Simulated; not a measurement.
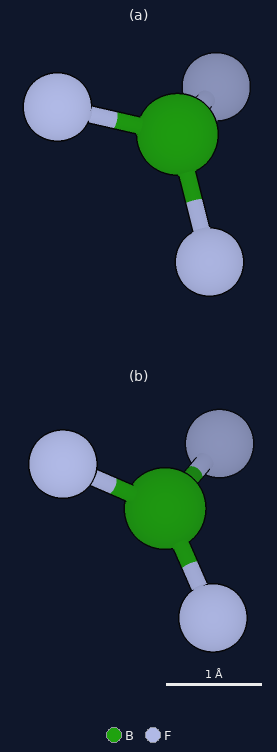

The structure of BF₃ before (top) and after (bottom) a relaxation, at one scale.

The picture is a ball-and-stick view, seen at a tilt.

Method: RKS PBE0-D4/def2-TZVP. Settings: force threshold 0.005 eV/Å; at most 200 steps.

Q: Summarise the run.

A: The B atom moves most after the best rigid fit: 0.24 Å. By element the largest moves are B 0.24 Å, F 0.08 Å. Some distances before and after: B–F 1.396 → 1.311 Å, B–F 1.352 → 1.311 Å. Among the angles between lasting bonds that change: F–B–F 113.3° → 120.0°, F–B–F 117.2° → 120.0°. Over 4 accepted moves (5 points after the start) the energy falls by 22.1 kcal/mol. The largest force component goes from 4.7 to 0.00017 eV/Å. The line search rejected the trial step at point 3 of the run, counted from 0. The run took 3 s on 8 threads of Arm Neoverse V1, with other jobs on the host.
